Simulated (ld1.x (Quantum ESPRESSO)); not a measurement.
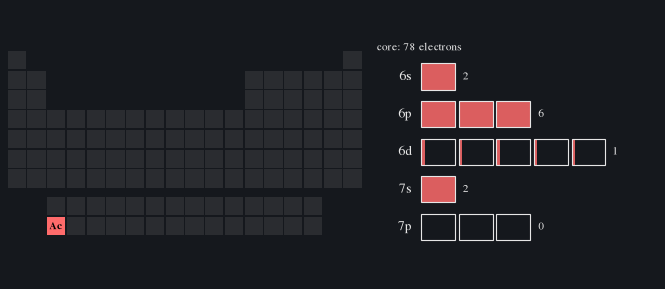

*Left, the place of actinium in the periodic table; right, the valence shells of the reference configuration: a box for each of the 2l + 1 orbitals, shaded by the share of the shell that is filled, with the electron count at the right. The shells are those of the unaltered input.*

Run report: Ac, pseudopotential generation

System: actinium (Ac, Z = 89), core [Xe] 4f14 5d10, reference valence 6s2 6p6 6d1 7s2 7p0, valence charge 11. (This line and the method describe the unaltered input from which the odd one was made.)
Method: PAW potential, PBE, fully relativistic, made with ld1.x (Quantum ESPRESSO) 7.5.

### Input file
```
 &input
   title='Ac', zed=89., rel=2, dft='PBE', iswitch=3,
   config='[Rn] 5f-2 6d1 7s2 7p0', rel_dist='average',
   nld=7, rlderiv=3.30, eminld=-5.0, emaxld=5.0, deld=0.02
 /
 &inputp
   pseudotype=3, lpaw=.true., tm=.true., lloc=-1, rcloc=2.45,
   nlcc=.true., new_core_ps=.true.,
   which_augfun='PSQ', rmatch_augfun_nc=.true.,
   file_pseudopw='Ac.UPF', file_wfcaegen='ae.wfc', file_wfcncgen='nc.wfc', file_beta='beta', file_chi='chi', file_wfcusgen='us.wfc'
 /
8
6S  1  0   2.00   0.00  2.65  3.00  0.0
7S  2  0   2.00   0.00  3.00  2.65  0.0
6P  2  1   6.00   0.00  2.90  3.05  0.0
7P  3  1   0.00   0.00  2.90  3.05  0.0
6D  3  2   1.00   0.00  2.45  2.85  0.0
6D  3  2   0.00   0.60  2.45  2.85  0.0
5F  4  3  -2.00   0.15  2.10  2.65  0.0
5F  4  3  -2.00   1.00  2.10  2.65  0.0
 &test
   configts(1)='6s2 6p6 6d1 7s2 7p0'
 /
```

Hardware: 1 CPU thread, shared host.

Command:
```bash
ld1.x < Ac.in > Ac.out
```

### Log
```
     Program LD1 v.7.5

 %%%%%%%%%%%%%%%%%%%%%%%%%%%%%%%%%%%%%%%%%%%%%%%%%%%%%%%%%%%%%%%%%%%%%%%%%%%%%%
     Error in routine read_psconfig (1):
     rcut or rcutus is wrong
 %%%%%%%%%%%%%%%%%%%%%%%%%%%%%%%%%%%%%%%%%%%%%%%%%%%%%%%%%%%%%%%%%%%%%%%%%%%%%%

     stopping ...
```

### What the run reported

- outcome: refused by the program

### Diagnosis

This input holds a deliberate fault: rcut and rcutus of 7S swapped. The generator stopped with the message “read_psconfig: rcut or rcutus is wrong”.

Timing: the calculation behind this lasted 0.61 s of wall time on one thread (processor not recorded).
